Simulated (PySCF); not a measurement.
# Si4H10: electronic excitations at several levels of theory, part 2 of 2

PySCF 2.14.0. Atoms count from 0. The steps go on from the part before.

### 9 Excited states and response: CAM-B3LYP/def2-SVPD

Job settings and geometry (Å):

```
{"job": {"kind": "uv", "xc": "CAM-B3LYP", "basis": "def2-SVPD", "ip": true}, "charge": 0, "multiplicity": 1}
Si     0.011643     2.000213    -0.817014
Si     0.075949     0.154813     0.628015
Si     1.881405    -1.215787     0.029479
Si    -1.915547    -1.055934     0.388046
H      1.269777     2.802247    -0.715784
H     -0.130612     1.503687    -2.221038
H     -1.153035     2.882981    -0.499586
H      0.228534     0.620982     2.044643
H      3.173027    -0.471861     0.149802
H      1.702988    -1.644881    -1.392510
H      1.940194    -2.432868     0.896221
H     -1.910556    -2.270258     1.261126
H     -3.101234    -0.214017     0.737329
H     -2.040667    -1.490110    -1.038213
```

Level: TDDFT CAM-B3LYP/def2-SVPD, vertical, gas phase, core orbitals frozen in the response.

Log:

```text
coarse grid: 12696 points
cycle   1  E = -1163.4495964901  dE = -4.460e-01  |g| = 1.769e-01  |ddm| = 3.788e+00
cycle   2  E = -1163.4620243034  dE = -1.243e-02  |g| = 6.436e-02  |ddm| = 5.025e-01
cycle   3  E = -1163.4636806331  dE = -1.656e-03  |g| = 2.444e-02  |ddm| = 2.157e-01
cycle   4  E = -1163.4639380935  dE = -2.575e-04  |g| = 4.852e-03  |ddm| = 6.548e-02
cycle   5  E = -1163.4639475145  dE = -9.421e-06  |g| = 4.887e-04  |ddm| = 1.237e-02
final grid: 101424 points
cycle   6  E = -1163.6112608861  dE = -3.804e-06  |g| = 4.231e-04  |ddm| = 2.241e-02
cycle   7  E = -1163.6112609674  dE = -8.133e-08  |g| = 1.752e-04  |ddm| = 2.746e-03
cycle   8  E = -1163.6112609800  dE = -1.258e-08  |g| = 5.113e-05  |ddm| = 5.970e-04
cycle   9  E = -1163.6112609814  dE = -1.433e-09  |g| = 1.202e-05  |ddm| = 1.904e-04
cycle  10  E = -1163.6112609816  dE = -1.082e-10  |g| = 4.100e-06  |ddm| = 5.347e-05
converged SCF energy = -1163.6112609816

Static polarisability (au): isotropic 123.442, principal 103.108 133.531 133.687

Singlet excitations
state   eV       nm        f      main configurations
  1   6.6969    185.1   0.00001   H->L+1 0.35, H-1->L 0.35, H->L 0.10
  2   6.8603    180.7   0.02144   H->L+2 0.60, H->L+6 0.20
  3   6.8694    180.5   0.02282   H-1->L+2 0.68, H-1->L+6 0.20
  4   6.9571    178.2   0.00591   H->L 0.35, H-1->L+1 0.34, H-1->L 0.10
  5   7.1735    172.8   0.11303   H-1->L+1 0.27, H->L 0.23, H-1->L+4 0.10
  6   7.1743    172.8   0.10848   H-1->L 0.26, H->L+1 0.23, H->L+4 0.10
  7   7.2572    170.8   0.01911   H->L+3 0.71, H->L+4 0.10, H-1->L+5 0.08
  8   7.2639    170.7   0.01498   H-1->L+3 0.70, H-1->L+4 0.10, H->L+5 0.09
  9   7.3716    168.2   0.00185   H->L+5 0.34, H-1->L+4 0.32, H->L+4 0.11
 10   7.4373    166.7   0.49709   H->L+3 0.15, H->L+4 0.14, H-1->L+5 0.12

Triplet excitations (Tamm-Dancoff, eV): 6.0515 6.0524 6.0558 6.4114
Vertical ionisation energy (delta-SCF) = 9.8099 eV
```

Wall time 2.5 min (1 thread of Arm Neoverse N1, shared host); peak memory 0.96 GiB.

This run: HOMO -9.22 eV, LUMO 0.76 eV; lowest singlet 6.70 eV.

### 10 Excited states and response: wB97X-D/def2-SVPD

Settings changed since step 9:

```diff
@@ -1,2 +1,2 @@
-{"job": {"kind": "uv", "xc": "CAM-B3LYP", "basis": "def2-SVPD", "ip": true}, "charge": 0, "multiplicity": 1}
+{"job": {"kind": "uv", "xc": "wB97X-D", "basis": "def2-SVPD", "ip": true}, "charge": 0, "multiplicity": 1}
 Si     0.011643     2.000213    -0.817014
```

With the program's defaults for keys left out, this is: TDDFT wB97X-D/def2-SVPD, vertical, gas phase, core orbitals frozen in the response.

Log:

```text
coarse grid: 12696 points
cycle   1  E = -1163.4272958844  dE = -4.764e-01  |g| = 1.772e-01  |ddm| = 3.751e+00
cycle   2  E = -1163.4406609985  dE = -1.337e-02  |g| = 6.076e-02  |ddm| = 5.465e-01
cycle   3  E = -1163.4422877582  dE = -1.627e-03  |g| = 2.166e-02  |ddm| = 2.205e-01
cycle   4  E = -1163.4425158580  dE = -2.281e-04  |g| = 4.228e-03  |ddm| = 8.343e-02
cycle   5  E = -1163.4425241334  dE = -8.275e-06  |g| = 7.138e-04  |ddm| = 1.542e-02
final grid: 101424 points
cycle   6  E = -1163.5974136654  dE = -4.181e-05  |g| = 2.015e-03  |ddm| = 8.077e-02
cycle   7  E = -1163.5974150164  dE = -1.351e-06  |g| = 4.883e-04  |ddm| = 1.047e-02
cycle   8  E = -1163.5974151337  dE = -1.173e-07  |g| = 1.661e-04  |ddm| = 1.940e-03
cycle   9  E = -1163.5974151505  dE = -1.687e-08  |g| = 3.602e-05  |ddm| = 9.151e-04
cycle  10  E = -1163.5974151517  dE = -1.126e-09  |g| = 1.120e-05  |ddm| = 1.666e-04
cycle  11  E = -1163.5974151518  dE = -1.251e-10  |g| = 3.127e-06  |ddm| = 5.467e-05
converged SCF energy = -1163.5974151518

Static polarisability (au): isotropic 123.487, principal 103.088 133.578 133.796

Singlet excitations
state   eV       nm        f      main configurations
  1   6.7204    184.5   0.00033   H->L+1 0.38, H-1->L 0.36, H->L 0.10
  2   6.8268    181.6   0.01902   H->L+2 0.56, H-1->L+2 0.16, H->L+6 0.09
  3   6.8532    180.9   0.01963   H-1->L+2 0.61, H->L+2 0.16, H-1->L+6 0.08
  4   6.9446    178.5   0.00563   H-1->L+1 0.38, H->L 0.37, H->L+1 0.09
  5   7.1793    172.7   0.10898   H-1->L+1 0.22, H->L 0.21, H-1->L+4 0.18
  6   7.1919    172.4   0.10694   H-1->L 0.20, H->L+1 0.20, H->L+4 0.20
  7   7.3470    168.8   0.01461   H->L+3 0.80
  8   7.3546    168.6   0.01237   H-1->L+3 0.79
  9   7.4021    167.5   0.00111   H->L+5 0.33, H-1->L+4 0.31, H-1->L+5 0.14
 10   7.5001    165.3   0.50025   H->L+4 0.17, H-1->L+5 0.14, H-1->L+1 0.11

Triplet excitations (Tamm-Dancoff, eV): 6.0645 6.0840 6.1164 6.4223
Vertical ionisation energy (delta-SCF) = 9.7940 eV
```

It took 2.2 min on 1 thread of Arm Neoverse N1, shared host; peak memory 0.89 GiB.

Key values: HOMO -9.76 eV, LUMO 1.42 eV; lowest singlet 6.72 eV.

### 11 Ultraviolet spectrum: LC-wPBE/def2-SVPD

Settings changed since step 10:

```diff
@@ -1,2 +1,2 @@
-{"job": {"kind": "uv", "xc": "wB97X-D", "basis": "def2-SVPD", "ip": true}, "charge": 0, "multiplicity": 1}
+{"job": {"kind": "uv", "xc": "LC-wPBE", "basis": "def2-SVPD", "ip": true}, "charge": 0, "multiplicity": 1}
 Si     0.011643     2.000213    -0.817014
```

Level: TDDFT LC-wPBE/def2-SVPD, vertical, gas phase, core orbitals frozen in the response.

Log:

```text
coarse grid: 12696 points
cycle   1  E = -1163.0215880045  dE = -5.016e-01  |g| = 2.251e-01  |ddm| = 3.815e+00
cycle   2  E = -1163.0470864460  dE = -2.550e-02  |g| = 6.836e-02  |ddm| = 5.467e-01
cycle   3  E = -1163.0495075798  dE = -2.421e-03  |g| = 2.463e-02  |ddm| = 2.623e-01
cycle   4  E = -1163.0498439821  dE = -3.364e-04  |g| = 4.371e-03  |ddm| = 9.927e-02
cycle   5  E = -1163.0498531004  dE = -9.118e-06  |g| = 1.140e-03  |ddm| = 1.991e-02
final grid: 101424 points
cycle   6  E = -1163.2424174901  dE = -2.128e-05  |g| = 1.762e-03  |ddm| = 4.688e-02
cycle   7  E = -1163.2424188616  dE = -1.371e-06  |g| = 5.749e-04  |ddm| = 5.642e-03
cycle   8  E = -1163.2424190135  dE = -1.520e-07  |g| = 1.891e-04  |ddm| = 1.706e-03
cycle   9  E = -1163.2424190389  dE = -2.530e-08  |g| = 4.703e-05  |ddm| = 1.004e-03
cycle  10  E = -1163.2424190404  dE = -1.586e-09  |g| = 8.850e-06  |ddm| = 1.733e-04
cycle  11  E = -1163.2424190405  dE = -7.958e-11  |g| = 1.936e-06  |ddm| = 5.159e-05
converged SCF energy = -1163.2424190405

Static polarisability (au): isotropic 120.681, principal 101.277 130.311 130.455

Singlet excitations
state   eV       nm        f      main configurations
  1   6.9384    178.7   0.00001   H->L+1 0.31, H-1->L 0.30, H->L 0.11
  2   7.1022    174.6   0.03253   H->L+2 0.54, H->L+6 0.26
  3   7.1096    174.4   0.03346   H-1->L+2 0.57, H-1->L+6 0.25
  4   7.3396    168.9   0.00508   H->L 0.32, H-1->L+1 0.29, H-1->L 0.11
  5   7.4964    165.4   0.16974   H-1->L+1 0.19, H->L 0.17, H->L+4 0.14
  6   7.5006    165.3   0.16683   H-1->L 0.18, H->L+1 0.18, H-1->L+4 0.13
  7   7.8239    158.5   0.00609   H-1->L+4 0.28, H->L+5 0.24, H->L+4 0.16
  8   7.8383    158.2   0.01399   H->L+3 0.48, H-1->L+5 0.11
  9   7.8429    158.1   0.04672   H-1->L+3 0.37, H->L+5 0.15, H-1->L+4 0.10
 10   7.8682    157.6   0.51386   H->L+3 0.36, H->L+4 0.13, H-1->L+5 0.11

Triplet excitations (Tamm-Dancoff, eV): 6.1019 6.1050 6.1188 6.5441
Vertical ionisation energy (delta-SCF) = 9.9613 eV
```

It took 96 s on 1 thread of Arm Neoverse N1, shared host; peak memory 0.83 GiB.

This run: HOMO -10.50 eV, LUMO 1.75 eV; lowest singlet 6.94 eV.

### 12 TDDFT and polarisability: PBE0/6-31G*

Settings changed since step 11:

```diff
@@ -1,2 +1,2 @@
-{"job": {"kind": "uv", "xc": "LC-wPBE", "basis": "def2-SVPD", "ip": true}, "charge": 0, "multiplicity": 1}
+{"job": {"kind": "uv", "xc": "PBE0", "basis": "6-31G*"}, "charge": 0, "multiplicity": 1}
 Si     0.011643     2.000213    -0.817014
```

With the program's defaults for keys left out, this is: TDDFT PBE0/6-31G*, vertical, gas phase, core orbitals frozen in the response.

Log:

```text
coarse grid: 12696 points
cycle   1  E = -1163.4548715648  dE = -3.929e-01  |g| = 9.736e-02  |ddm| = 2.959e+00
cycle   2  E = -1163.4581743070  dE = -3.303e-03  |g| = 2.356e-02  |ddm| = 1.921e-01
cycle   3  E = -1163.4583208379  dE = -1.465e-04  |g| = 1.653e-02  |ddm| = 6.521e-02
cycle   4  E = -1163.4584356283  dE = -1.148e-04  |g| = 2.036e-03  |ddm| = 2.792e-02
cycle   5  E = -1163.4584371888  dE = -1.561e-06  |g| = 3.846e-04  |ddm| = 3.731e-03
final grid: 101424 points
cycle   6  E = -1163.3953725295  dE = -4.067e-06  |g| = 3.289e-04  |ddm| = 9.024e-03
cycle   7  E = -1163.3953725675  dE = -3.805e-08  |g| = 1.051e-04  |ddm| = 9.494e-04
cycle   8  E = -1163.3953725713  dE = -3.817e-09  |g| = 5.355e-05  |ddm| = 2.976e-04
cycle   9  E = -1163.3953725726  dE = -1.315e-09  |g| = 7.780e-06  |ddm| = 1.202e-04
cycle  10  E = -1163.3953725727  dE = -2.069e-11  |g| = 1.420e-06  |ddm| = 1.598e-05
converged SCF energy = -1163.3953725727

Static polarisability (au): isotropic 105.641, principal 85.386 115.686 115.850

Singlet excitations
state   eV       nm        f      main configurations
  1   6.7944    182.5   0.00072   H->L+2 0.32, H-1->L+1 0.25, H->L+1 0.21
  2   6.8103    182.1   0.03894   H->L 0.79, H-1->L+1 0.10
  3   6.8217    181.7   0.03896   H-1->L 0.73, H-1->L+2 0.12
  4   6.8956    179.8   0.01108   H-1->L+2 0.31, H->L+1 0.28, H-1->L+1 0.20
  5   7.3115    169.6   0.11807   H-1->L+4 0.23, H->L+5 0.20, H->L+1 0.12
  6   7.3160    169.5   0.12978   H->L+4 0.24, H-1->L+5 0.19, H->L+2 0.14
  7   7.4140    167.2   0.01717   H->L+5 0.32, H-1->L+4 0.31, H->L+4 0.12
  8   7.4257    167.0   0.10453   H->L+3 0.90
  9   7.4338    166.8   0.11865   H-1->L+3 0.81
 10   7.5626    163.9   0.39157   H->L+4 0.23, H-1->L+5 0.20, H->L+2 0.11

Triplet excitations (Tamm-Dancoff, eV): 6.0625 6.0646 6.1459 6.2445
```

Run time: 16 s. Hardware: 1 thread of Arm Neoverse N1, shared host; peak memory 0.55 GiB.

This run: HOMO -7.96 eV, LUMO 0.03 eV; lowest singlet 6.79 eV.

### 13 Side by side: electronic excitations

Excitations and ground-state properties, with basis size and wall time:

```csv
run,lowest singlet (eV),brightest (eV),f,gap (eV),α (Å³),μ (D),functions,time
HF/def2-SVPD,7.21,7.97,0.343,12.75,17.07,0.23,176,26 s
LDA/def2-SVPD,5.98,6.58,0.275,5.85,19.82,0.15,176,93 s
PBE/def2-SVPD,6.05,6.66,0.288,5.94,19.26,0.16,176,2.3 min
B3LYP/def2-SVPD,6.45,7.06,0.402,7.42,18.62,0.20,176,2.6 min
PBE0/def2-SVPD,6.53,7.19,0.400,7.76,18.57,0.17,176,2.9 min
BHandHLYP/def2-SVPD,6.80,7.57,0.493,9.57,17.91,0.21,176,2 min
CAM-B3LYP/def2-SVPD,6.70,7.44,0.497,9.98,18.29,0.20,176,2.5 min
wB97X-D/def2-SVPD,6.72,7.50,0.500,11.18,18.30,0.18,176,2.2 min
LC-wPBE/def2-SVPD,6.94,7.87,0.514,12.25,17.88,0.17,176,96 s
PBE0/6-31G*,6.79,7.56,0.392,7.99,15.65,0.13,92,16 s
```

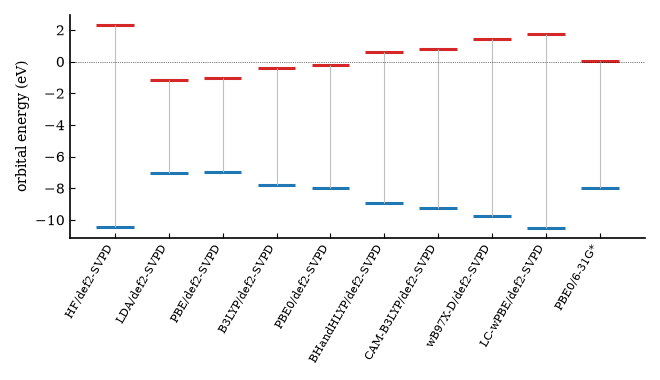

HOMO (blue) and LUMO (red) run by run.

### 14 Summary of results

What follows sums up all 2 parts.

```
                                quantity                        value
                             point group                          C3v
    rotational constants (main isotopes)         1.89, 1.88, 1.05 GHz
           lowest singlet (HF/def2-SVPD)  7.21 eV (172 nm), f = 0.000
brightest single state of those computed  state 6, 7.97 eV, f = 0.343
                          lowest triplet                      6.25 eV
       vertical ionisation energy (ΔSCF)                      9.21 eV
             range of the lowest singlet              5.98 to 7.21 eV
```

In words: Single values in the summary come from the first run of each kind that ended normally (HF/def2-SVPD), which need not be the best level. Relaxing lowered the energy by 0.213 eV in 6 steps; the close pair that moved most is Si1–Si3, from 2.291 to 2.343 Å. The lowest singlet, at 7.21 eV, is HOMO→LUMO+2 0.22, HOMO−1→LUMO+1 0.21 and is dark; of the 10 states computed, the strongest absorption comes from states 5 to 6 together at 7.97 eV (the last state computed is bright too, and its partners may lie past the list). The lowest triplet lies 0.96 eV below the lowest singlet (triplets in Tamm-Dancoff, singlets in full TDDFT). The orbital energy would give 10.45 eV for ionisation, ΔSCF gives 9.21 eV. The lowest singlet runs from 5.98 eV (LDA/def2-SVPD) to 7.21 eV (HF/def2-SVPD), while the orbital gap spans 5.85 to 12.75 eV. The lowest state need not be the same one in every run.
